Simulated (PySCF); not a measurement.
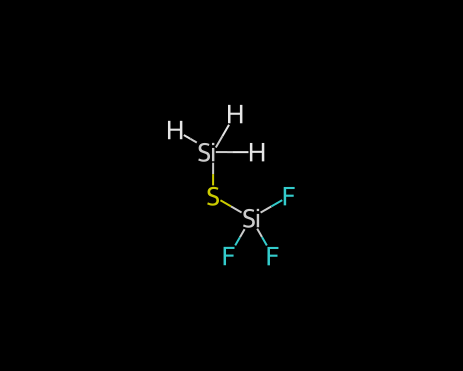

The drawing above gives the connectivity. Computed geometry: PBE0-D3(BJ)/def2-SVP optimisation. No frequency run is at hand to confirm it as a minimum.

What does the molecule look like in three dimensions?

Formula F3H3SSi2. SMILES: `F[Si](F)(F)S[SiH3]`. It has no ring. Among its groups: Si–H bond. The point group is C1. Coordination: 2 Si tetrahedral; 1 S bent.

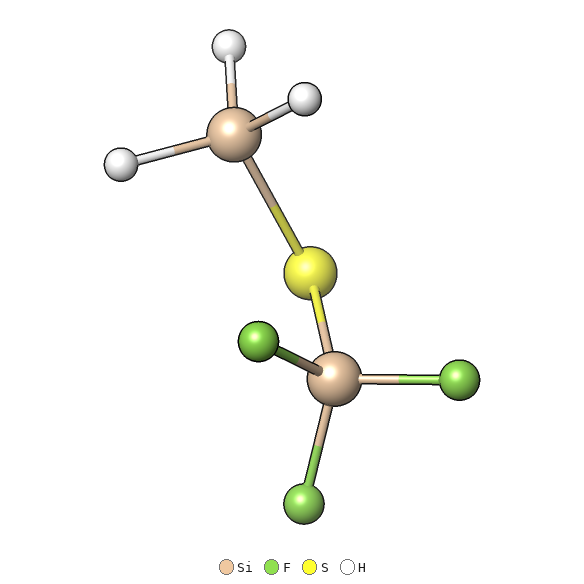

Timing: the PBE0-D3(BJ)/def2-SVP geometry optimisation behind this (9 atoms in its input) needed 2.3 min of wall time on one thread of Arm Neoverse N1, with a peak memory of 0.43 GiB. The host was shared, so the time is rough.
